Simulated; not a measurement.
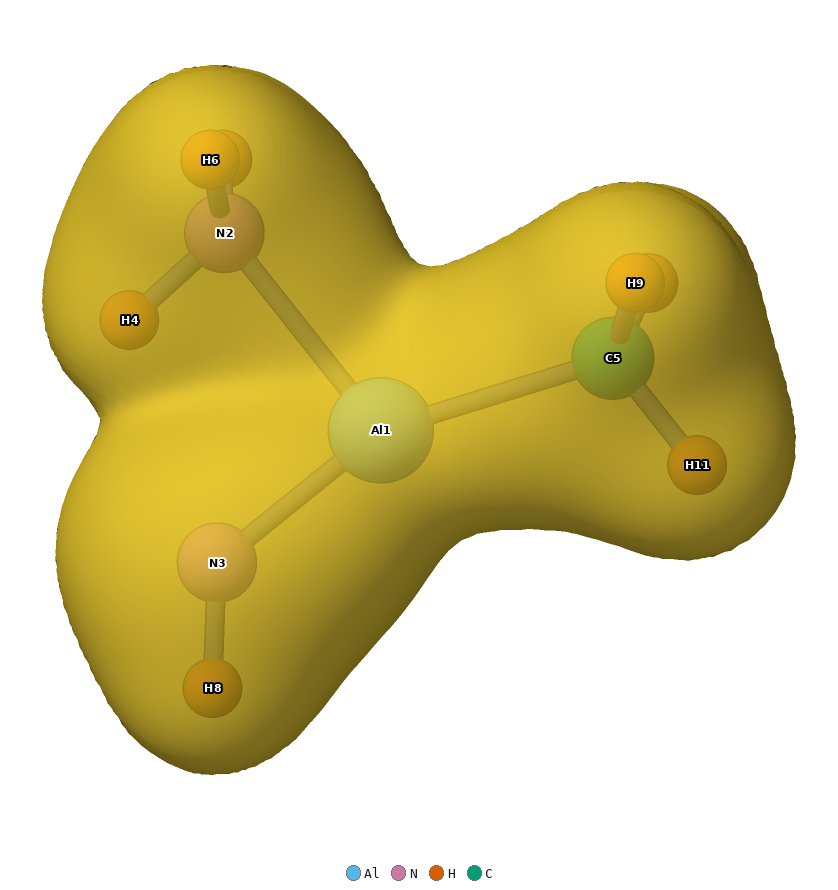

CH₇AlN₂. Isosurface of the total electron density at 0.1 e/Å³ (yellow), seen across its widest extent.

The product side of a reaction path; geometry: PBE0-D4/def2-TZVP.

Theory: RKS PBE0-D4/def2-TZVPP.

Input file:

```
crystal:
  periodic: [false, false, false]
  atoms:
    - {symbol: Al, position_ang: [-0.293431, -0.487001, 0.101295]}
    - {symbol: N, position_ang: [1.271469, 0.224860, -0.965718]}
    - {symbol: N, position_ang: [-0.041024, -2.034709, -0.536869]}
    - {symbol: H, position_ang: [1.376091, -0.742655, -1.321303]}
    - {symbol: C, position_ang: [-1.123374, 0.924235, 1.168330]}
    - {symbol: H, position_ang: [1.105951, 0.863747, -1.734439]}
    - {symbol: H, position_ang: [2.115839, 0.514212, -0.486322]}
    - {symbol: H, position_ang: [-0.533984, -2.901224, -0.383229]}
    - {symbol: H, position_ang: [-1.494766, 1.738435, 0.538134]}
    - {symbol: H, position_ang: [-0.413719, 1.361336, 1.877791]}
    - {symbol: H, position_ang: [-1.969252, 0.538762, 1.742428]}
basis:
  gaussian: {orbitals: def2-TZVPP}
hamiltonian: {xc: pbe0, dispersion: d4}
output: {orbitals: {seedname: orbitals}}
```

Run with:

```sh
dft run in.yaml --threads 4 --pin off --events-out ev --progress --plain --max-ram 9574MiB
```

### How is the density connected at this value?

At this value the surface is in one piece. It bridges the sampled Al–N (1.69 Å), C–Al (1.95 Å), N–H (1.01 Å) and C–H (1.09 Å) contacts, where the density stays above the isovalue. On the grid the lowest density along these lines, outside the cores, is 0.85 e/Å³ (Al–N, 1.69 Å), 0.61 e/Å³ (C–Al, 1.95 Å), 2.3 e/Å³ (N–H, 1.01 Å) and 1.8 e/Å³ (C–H, 1.09 Å).

Run time: the PBE0-D4/def2-TZVPP run behind this (11 atoms in its input) took 4.3 s on 4 threads of Intel Xeon at 2.5 GHz. The host was shared, so the time is rough. The program was a development build.
